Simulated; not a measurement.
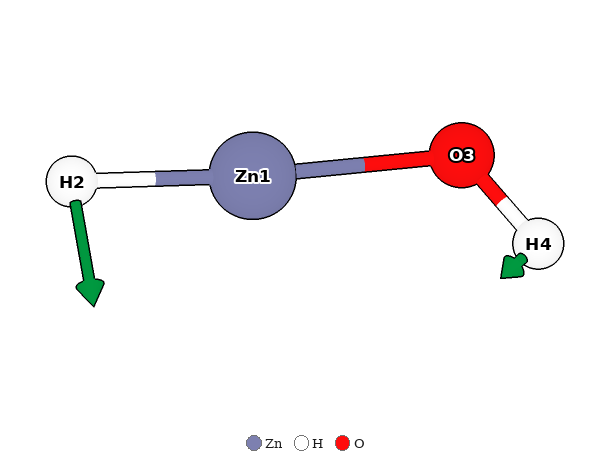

The arrows show one normal mode. Harmonic vibrations computed with RKS PBE0-D4/def2-TZVP at a stationary point of the same level.

**At what wavenumber does it lie?**

471 cm⁻¹; it is mode 1 of 6 counted from the lowest.

A run of the PBE0-D4/def2-TZVP vibrational analysis behind this (4 atoms in its input) took 7.5 s (wall time) on 4 threads of Arm Neoverse V2. The host was shared, so the time is rough. The program was a development build.
